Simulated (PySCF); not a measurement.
Saddle-point search, with input and output: BH$_{3}$O$_{3}$ (part 1 of 4)

BH$_{3}$O$_{3}$, computed with HF/6-31G**, RHF (PySCF 2.14.0).

Figures and captions count atoms from 1; the log counts them from 0 in places.

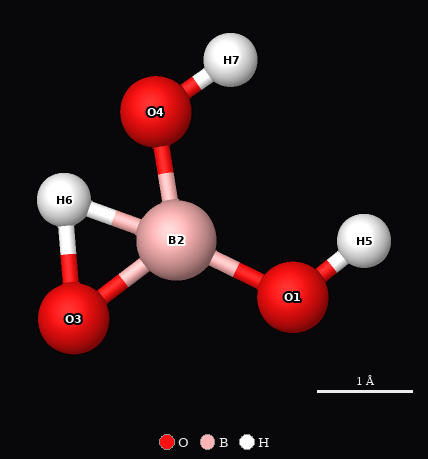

*The structure as given in the input (ball-and-stick view, seen at an oblique angle; atoms are numbered from 1 in the order of the input).*

Bond lengths as drawn: B–H 1.26 Å, B–O 1.36 to 1.38 Å and H–O 0.96 to 1.26 Å.

Input (run.py)
```python
from pyscf import gto
from pyscf import df
from pyscf.geomopt.geometric_solver import kernel as optimise

mol = gto.M(
    atom='geometry.xyz',
    basis='6-31g**',
    max_memory=1860,
    spin=0,
    verbose=3,
    charge=0,
    cart=True,
)

mf = mol.RHF()
mf = mf.density_fit(auxbasis=df.aug_etb(mol, beta=2.0))
converged, mol_eq = optimise(mf, maxsteps=60, transition=True, hessian=True)
print('converged:', converged)
print(mol_eq.tostring())

mf.reset(mol_eq)
mol = mol_eq
mf.kernel()
e_tot = mf.e_tot
print('E = %.10f Eh' % e_tot)
```

File geometry.xyz
```
7
BH3O3
O     -1.109700     0.802600     0.321900
B     -0.012200    -0.006800     0.228700
O      0.501200    -0.469300     1.400100
O      0.600700    -0.381300    -0.945400
H     -1.457400     1.118600    -0.511500
H      0.996659    -0.759997     0.278666
H      0.210500    -0.035700    -1.748300
```

Run as:
```bash
OMP_NUM_THREADS=1 python run.py
```

Output
```
converged SCF energy = -251.046352778271

#|     Arguments passed to driver run_optimizer():      |#
customengine              <pyscf.geomopt.geometric_solver.PySCFEngine object>
maxiter                   60
transition                True
----------------------------------------------------------
 Transition state optimization requested.
Custom engine selected.
Requested bond order-based connectivity but it is not available in the current engine
Bonds will be generated from interatomic distances less than 1.20 times sum of covalent radii
21 internal coordinates being used (instead of 21 Cartesians)
Internal coordinate system (atoms numbered from 1):
Distance 1-2
Distance 1-5
Distance 2-3
Distance 2-4
Distance 2-6
Distance 4-7
Angle 2-1-5
Angle 3-2-6
Angle 4-2-6
Angle 2-4-7
LinearAngleX 1-2-6
LinearAngleY 1-2-6
Out-of-Plane 2-1-3-4
Out-of-Plane 2-1-3-6
Out-of-Plane 2-1-4-6
Out-of-Plane 2-3-4-6
Dihedral 5-1-2-3
Dihedral 5-1-2-4
Dihedral 1-2-4-7
Dihedral 3-2-4-7
Dihedral 6-2-4-7
Translation-X 1-7
Translation-Y 1-7
Translation-Z 1-7
Rotation-A 1-7
Rotation-B 1-7
Rotation-C 1-7
<class 'geometric.internal.Distance'> : 6
<class 'geometric.internal.Angle'> : 4
<class 'geometric.internal.LinearAngle'> : 2
<class 'geometric.internal.OutOfPlane'> : 4
<class 'geometric.internal.Dihedral'> : 5
<class 'geometric.internal.TranslationX'> : 1
<class 'geometric.internal.TranslationY'> : 1
<class 'geometric.internal.TranslationZ'> : 1
<class 'geometric.internal.RotationA'> : 1
<class 'geometric.internal.RotationB'> : 1
<class 'geometric.internal.RotationC'> : 1
> ===== Optimization Info: ====
> Job type: Transition state optimization
> Maximum number of optimization cycles: 60
> Initial / maximum trust radius (Angstrom): 0.010 / 0.030
> Convergence Criteria:
> Will converge when all 5 criteria are reached:
>  |Delta-E| < 1.00e-06
>  RMS-Grad  < 3.00e-04
>  Max-Grad  < 4.50e-04
>  RMS-Disp  < 1.20e-03
>  Max-Disp  < 1.80e-03
> === End Optimization Info ===

Geometry optimization cycle 1
Cartesian coordinates (Angstrom)
 Atom        New coordinates             dX        dY        dZ
   O  -1.109700   0.802600   0.321900    0.000000  0.000000  0.000000
   B  -0.012200  -0.006800   0.228700    0.000000  0.000000  0.000000
   O   0.501200  -0.469300   1.400100    0.000000  0.000000  0.000000
   O   0.600700  -0.381300  -0.945400    0.000000  0.000000  0.000000
   H  -1.457400   1.118600  -0.511500    0.000000  0.000000  0.000000
   H   0.996659  -0.759997   0.278666    0.000000  0.000000  0.000000
   H   0.210500  -0.035700  -1.748300    0.000000  0.000000  0.000000

WARN: Mole.unit (angstrom) is changed to Bohr

converged SCF energy = -251.046352778277
--------------- DFRHF_Scanner gradients ---------------
         x                y                z
0 O     0.0031000312    -0.0048736094     0.0372163025
1 B     0.0940694165    -0.0649124275    -0.0723839099
2 O    -0.0451311961     0.0233093052     0.1480730170
3 O     0.0137998403    -0.0131268961     0.0416266306
4 H    -0.0025679919     0.0030665302    -0.0167604641
5 H    -0.0524575767     0.0479779330    -0.1301941299
6 H    -0.0108125233     0.0085591646    -0.0075774462
----------------------------------------------
cycle 1: E = -251.046352778  dE = -251.046  norm(grad) = 0.262432
>> Using Hessian data provided via params...
>> Initial Cartesian Hessian Eigenvalues
Hessian Eigenvalues:  -1.210e-01 -5.781e-02 -2.692e-03  8.949e-08  3.727e-07  7.759e-07  8.442e-04
 5.389e-03  2.218e-02  2.759e-02  6.978e-02  7.895e-02    .....    1.023e+00  1.308e+00  1.339e+00

== Summary of harmonic free energy analysis ==
Note: Rotational symmetry is set to 1 regardless of true symmetry
2 Imaginary Frequencies (cm^-1): 1511.048i 747.670i
Note: Free energy does not include contribution from imaginary mode(s)

Free energy contributions calculated at @ 300.00 K:
Zero-point vibrational energy:                                   28.4844 kcal/mol
H   (Trans + Rot + Vib = Tot):   1.4904 +   0.8942 +   0.6138 =   2.9985 kcal/mol
S   (Trans + Rot + Vib = Tot):  38.3420 +  23.9428 +   2.7829 =  65.0678 cal/mol/K
TS  (Trans + Rot + Vib = Tot):  11.5026 +   7.1828 +   0.8349 =  19.5203 kcal/mol

Ground State Electronic Energy    : E0                        =  -251.04635278 au (   -157533.9648 kcal/mol)
Free Energy Correction (Harmonic) : ZPVE + [H-TS]_T,R,V       =     0.01906344 au (        11.9625 kcal/mol)
Gibbs Free Energy (Harmonic)      : E0 + ZPVE + [H-TS]_T,R,V  =  -251.02728934 au (   -157522.0023 kcal/mol)

Step    0 : Gradient = 9.919e-02/1.565e-01 (rms/max) Energy = -251.0463527783
Hessian Eigenvalues:  -1.033e-01 -8.845e-03 -3.570e-03  2.407e-09  1.718e-06  2.353e-06  3.310e-06
 5.488e-06  4.823e-03  7.827e-03  3.923e-02  9.024e-02    .....    5.725e-01  7.681e-01  9.338e-01

Geometry optimization cycle 2
Cartesian coordinates (Angstrom)
 Atom        New coordinates             dX        dY        dZ
   O  -1.114627   0.806493   0.318555   -0.004927  0.003893 -0.003345
   B  -0.016426  -0.004435   0.239926   -0.004226  0.002365  0.011226
   O   0.511410  -0.476415   1.393198    0.010210 -0.007115 -0.006902
   O   0.598928  -0.380622  -0.936146   -0.001772  0.000678  0.009254
   H  -1.456103   1.118099  -0.518206    0.001297 -0.000501 -0.006706
   H   0.993342  -0.756858   0.268927   -0.003317  0.003139 -0.009739
   H   0.213236  -0.038160  -1.742088    0.002736 -0.002460  0.006212
converged SCF energy = -251.048507778298
--------------- DFRHF_Scanner gradients ---------------
         x                y                z
0 O     0.0016839727    -0.0035911822     0.0338885113
1 B     0.0937954274    -0.0649841568    -0.0683905607
2 O    -0.0412499490     0.0207795316     0.1429235040
3 O     0.0142326470    -0.0135109826     0.0425378838
4 H    -0.0025201177     0.0029944735    -0.0162316622
5 H    -0.0551458131     0.0497749623    -0.1272846467
6 H    -0.0107961673     0.0085373540    -0.0074430295
----------------------------------------------
cycle 2: E = -251.048507778  dE = -0.002155  norm(grad) = 0.256633
Step    1 : Displace = 1.005e-02/1.423e-02 (rms/max) Trust = 1.000e-02 (=) Grad = 9.700e-02/1.502e-01 (rms/max) E (change) = -251.0485077783 (-2.155e-03) Quality = 0.999
Hessian Eigenvalues:  -1.083e-01 -8.845e-03 -3.570e-03  2.442e-09  1.718e-06  2.353e-06  3.310e-06
 5.488e-06  4.823e-03  7.827e-03  3.923e-02  9.024e-02    .....    5.723e-01  7.656e-01  9.418e-01

Geometry optimization cycle 3
Cartesian coordinates (Angstrom)
 Atom        New coordinates             dX        dY        dZ
   O  -1.121316   0.811792   0.313827   -0.006689  0.005299 -0.004728
   B  -0.022397  -0.001143   0.256497   -0.005971  0.003292  0.016571
   O   0.525326  -0.486085   1.383381    0.013916 -0.009670 -0.009817
   O   0.596175  -0.379470  -0.923199   -0.002754  0.001153  0.012947
   H  -1.453677   1.116950  -0.527668    0.002426 -0.001149 -0.009462
   H   0.988612  -0.752361   0.254734   -0.004730  0.004497 -0.014193
   H   0.217038  -0.041582  -1.733408    0.003803 -0.003422  0.008680
converged SCF energy = -251.051013326167
--------------- DFRHF_Scanner gradients ---------------
         x                y                z
0 O    -0.0000839933    -0.0019456909     0.0290913907
1 B     0.0933287631    -0.0650758675    -0.0620321155
2 O    -0.0361602679     0.0175925435     0.1342819981
3 O     0.0149249254    -0.0141157999     0.0438575566
4 H    -0.0024296735     0.0028696219    -0.0153962609
5 H    -0.0588154826     0.0521789958    -0.1226037369
6 H    -0.0107642711     0.0084961972    -0.0071988320
----------------------------------------------
cycle 3: E = -251.051013326  dE = -0.00250555  norm(grad) = 0.247673
Step    2 : Displace = 1.424e-02/1.959e-02 (rms/max) Trust = 1.414e-02 (+) Grad = 9.361e-02/1.456e-01 (rms/max) E (change) = -251.0510133262 (-2.506e-03) Quality = 0.997
Hessian Eigenvalues:  -1.205e-01 -8.845e-03 -3.570e-03  2.530e-09  1.718e-06  2.353e-06  3.310e-06
 5.488e-06  4.823e-03  7.827e-03  3.923e-02  9.020e-02    .....    5.721e-01  7.605e-01  9.618e-01

Geometry optimization cycle 4
Cartesian coordinates (Angstrom)
 Atom        New coordinates             dX        dY        dZ
   O  -1.130119   0.818815   0.306894   -0.008803  0.007023 -0.006932
   B  -0.030776   0.003334   0.281822   -0.008378  0.004476  0.025325
   O   0.543893  -0.498989   1.370311    0.018568 -0.012905 -0.013070
   O   0.591361  -0.377107  -0.905596   -0.004814  0.002362  0.017603
   H  -1.448605   1.114129  -0.541403    0.005072 -0.002821 -0.013735
   H   0.982174  -0.746129   0.233800   -0.006438  0.006232 -0.020933
   H   0.221834  -0.045952  -1.721668    0.004795 -0.004370  0.011740
converged SCF energy = -251.053389320079
--------------- DFRHF_Scanner gradients ---------------
         x                y                z
0 O    -0.0021332919     0.0000725849     0.0219245710
1 B     0.0924397963    -0.0651459021    -0.0514403341
2 O    -0.0298458189     0.0139017798     0.1197509914
3 O     0.0159374050    -0.0149621838     0.0452379613
4 H    -0.0022597272     0.0026477423    -0.0140111332
5 H    -0.0634781824     0.0551009667    -0.1147387377
6 H    -0.0106601809     0.0083850122    -0.0067233187
----------------------------------------------
cycle 4: E = -251.05338932  dE = -0.00237599  norm(grad) = 0.233532
Step    3 : Displace = 2.017e-02/2.705e-02 (rms/max) Trust = 2.000e-02 (+) Grad = 8.827e-02/1.422e-01 (rms/max) E (change) = -251.0533893201 (-2.376e-03) Quality = 0.991
Hessian Eigenvalues:  -1.359e-01 -8.845e-03 -3.570e-03  2.530e-09  1.718e-06  2.353e-06  3.310e-06
 5.488e-06  4.823e-03  7.827e-03  3.923e-02  8.998e-02    .....    5.720e-01  7.552e-01  9.877e-01

Geometry optimization cycle 5
Cartesian coordinates (Angstrom)
 Atom        New coordinates             dX        dY        dZ
   O  -1.141814   0.828233   0.296404   -0.011695  0.009418 -0.010490
   B  -0.043571   0.009855   0.325041   -0.012795  0.006521  0.043219
   O   0.568343  -0.516051   1.354074    0.024449 -0.017062 -0.016237
   O   0.581758  -0.371653  -0.881254   -0.009603  0.005455  0.024342
   H  -1.437134   1.107037  -0.562162    0.011471 -0.007092 -0.020758
   H   0.973304  -0.737103   0.198632   -0.008870  0.009026 -0.035169
   H   0.228878  -0.052220  -1.706581    0.007044 -0.006268  0.015088
converged SCF energy = -251.05411364101
--------------- DFRHF_Scanner gradients ---------------
         x                y                z
0 O    -0.0040314787     0.0022920266     0.0102183330
1 B     0.0905212055    -0.0650388630    -0.0323272634
2 O    -0.0227529943     0.0104383560     0.0935480931
3 O     0.0172022041    -0.0158869740     0.0450624961
4 H    -0.0019126331     0.0022082950    -0.0113812416
5 H    -0.0686870859     0.0579202554    -0.0995195481
6 H    -0.0103392175     0.0080669041    -0.0056008690
----------------------------------------------
cycle 5: E = -251.054113641  dE = -0.000724321  norm(grad) = 0.209452
Step    4 : Displace = 3.071e-02/4.554e-02 (rms/max) Trust = 2.828e-02 (+) Grad = 7.917e-02/1.341e-01 (rms/max) E (change) = -251.0541136410 (-7.243e-04) Quality = 0.950
Hessian Eigenvalues:  -1.546e-01 -8.845e-03 -3.570e-03  2.530e-09  1.718e-06  2.353e-06  3.310e-06
 5.488e-06  4.823e-03  7.827e-03  3.923e-02  8.894e-02    .....    5.726e-01  7.537e-01  1.012e+00

Geometry optimization cycle 6
Cartesian coordinates (Angstrom)
 Atom        New coordinates             dX        dY        dZ
   O  -1.151311   0.835865   0.288116   -0.009497  0.007633 -0.008288
   B  -0.056310   0.016218   0.369946   -0.012739  0.006363  0.044905
   O   0.585901  -0.528547   1.345900    0.017558 -0.012496 -0.008175
   O   0.570120  -0.364264  -0.863035   -0.011638  0.007389  0.018219
   H  -1.423779   1.098292  -0.579283    0.013356 -0.008745 -0.017121
   H   0.967128  -0.729947   0.161570   -0.006175  0.007156 -0.037061
   H   0.238015  -0.059522  -1.699066    0.009138 -0.007302  0.007515
converged SCF energy = -251.05238496578
--------------- DFRHF_Scanner gradients ---------------
         x                y                z
0 O    -0.0045154815     0.0034387894    -0.0011773030
1 B     0.0870185636    -0.0637280643    -0.0136019426
2 O    -0.0183858315     0.0089214777     0.0685025707
3 O     0.0175685094    -0.0158176228     0.0401772388
4 H    -0.0015740872     0.0017498831    -0.0083845984
5 H    -0.0702439781     0.0578324077    -0.0815168524
6 H    -0.0098676948     0.0076031293    -0.0039991131
----------------------------------------------
cycle 6: E = -251.052384966  dE = 0.00172868  norm(grad) = 0.185219
Step    5 : Displace = 2.852e-02/4.710e-02 (rms/max) Trust = 3.000e-02 (+) Grad = 7.001e-02/1.222e-01 (rms/max) E (change) = -251.0523849658 (+1.729e-03) Quality = 0.971
Hessian Eigenvalues:  -1.695e-01 -8.845e-03 -3.570e-03  2.532e-09  1.718e-06  2.353e-06  3.310e-06
 5.488e-06  4.823e-03  7.827e-03  3.923e-02  8.521e-02    .....    5.729e-01  7.608e-01  1.018e+00

Geometry optimization cycle 7
Cartesian coordinates (Angstrom)
 Atom        New coordinates             dX        dY        dZ
   O  -1.162368   0.844096   0.287973   -0.011057  0.008230 -0.000144
   B  -0.072121   0.024877   0.414670   -0.015811  0.008659  0.044724
   O   0.595040  -0.535327   1.345577    0.009139 -0.006779 -0.000322
   O   0.559231  -0.357095  -0.849732   -0.010889  0.007170  0.013303
   H  -1.416292   1.093148  -0.585390    0.007487 -0.005144 -0.006107
   H   0.963963  -0.724354   0.114776   -0.003166  0.005593 -0.046795
   H   0.262315  -0.077254  -1.703733    0.024300 -0.017731 -0.004667
converged SCF energy = -251.049843194033
--------------- DFRHF_Scanner gradients ---------------
         x                y                z
0 O    -0.0043979315     0.0039620265    -0.0100187507
1 B     0.0794731591    -0.0589389186    -0.0017423739
2 O    -0.0138542066     0.0070270126     0.0471679350
3 O     0.0183544259    -0.0157736208     0.0311660102
4 H    -0.0013236969     0.0013485915    -0.0052664328
5 H    -0.0685170868     0.0550207955    -0.0594284555
6 H    -0.0097346632     0.0073541133    -0.0018779322
----------------------------------------------
cycle 7: E = -251.049843194  dE = 0.00254177  norm(grad) = 0.159338
Step    6 : Displace = 2.993e-02/4.821e-02 (rms/max) Trust = 3.000e-02 (=) Grad = 6.022e-02/1.061e-01 (rms/max) E (change) = -251.0498431940 (+2.542e-03) Quality = 0.905
Hessian Eigenvalues:  -1.854e-01 -8.845e-03 -3.570e-03  2.531e-09  1.718e-06  2.353e-06  3.310e-06
 5.488e-06  4.823e-03  7.827e-03  3.923e-02  7.574e-02    .....    5.726e-01  7.645e-01  1.017e+00

Geometry optimization cycle 8
Cartesian coordinates (Angstrom)
 Atom        New coordinates             dX        dY        dZ
   O  -1.173883   0.851980   0.297753   -0.011515  0.007884  0.009780
   B  -0.087410   0.034021   0.446774   -0.015288  0.009143  0.032104
   O   0.592285  -0.533630   1.350578   -0.002755  0.001697  0.005001
   O   0.552062  -0.352261  -0.842633   -0.007169  0.004834  0.007099
   H  -1.419490   1.094982  -0.577556   -0.003198  0.001834  0.007834
   H   0.966835  -0.723167   0.066790    0.002872  0.001187 -0.047985
   H   0.299369  -0.103835  -1.717570    0.037054 -0.026582 -0.013837
converged SCF energy = -251.049561693652
--------------- DFRHF_Scanner gradients ---------------
         x                y                z
0 O    -0.0041424407     0.0039833840    -0.0130775507
1 B     0.0712320915    -0.0529716764     0.0005367669
2 O    -0.0105900658     0.0056279690     0.0323113425
3 O     0.0204346106    -0.0167318173     0.0227261078
4 H    -0.0011820441     0.0010980932    -0.0031628522
5 H    -0.0652113143     0.0511681534    -0.0392547531
6 H    -0.0105408373     0.0078258941    -0.0000790613
----------------------------------------------
cycle 8: E = -251.049561694  dE = 0.0002815  norm(grad) = 0.13814
Step    7 : Displace = 3.037e-02/4.814e-02 (rms/max) Trust = 3.000e-02 (=) Grad = 5.221e-02/9.171e-02 (rms/max) E (change) = -251.0495616937 (+2.815e-04) Quality = 0.464
Hessian Eigenvalues:  -1.993e-01 -8.845e-03 -3.570e-03  2.532e-09  1.718e-06  2.353e-06  3.310e-06
 5.488e-06  4.823e-03  7.827e-03  3.923e-02  5.875e-02    .....    5.721e-01  7.652e-01  1.007e+00

Geometry optimization cycle 9
Cartesian coordinates (Angstrom)
 Atom        New coordinates             dX        dY        dZ
   O  -1.178961   0.855313   0.304141   -0.005079  0.003333  0.006388
   B  -0.093942   0.038055   0.458649   -0.006533  0.004034  0.011874
   O   0.586861  -0.529957   1.355719   -0.005424  0.003673  0.005141
   O   0.548524  -0.349732  -0.841187   -0.003538  0.002529  0.001446
   H  -1.422870   1.097063  -0.571300   -0.003381  0.002081  0.006255
   H   0.971788  -0.725259   0.043848    0.004953 -0.002092 -0.022943
   H   0.318370  -0.117395  -1.725733    0.019001 -0.013559 -0.008163
converged SCF energy = -251.050548961814
--------------- DFRHF_Scanner gradients ---------------
         x                y                z
0 O    -0.0037969054     0.0037347624    -0.0131965698
1 B     0.0677659793    -0.0503590400     0.0000038778
2 O    -0.0100592030     0.0055842430     0.0272388183
3 O     0.0209412458    -0.0167639320     0.0177594425
4 H    -0.0011068719     0.0009921684    -0.0024382234
5 H    -0.0625883562     0.0485778480    -0.0299828844
6 H    -0.0111558885     0.0082339502     0.0006155391
```

Run time: the PySCF run behind this (7 atoms in its input) needed 1.7 min (wall time) on one thread of Intel Xeon at 2.5 GHz (Skylake/Cascade Lake). The host was shared with other jobs.
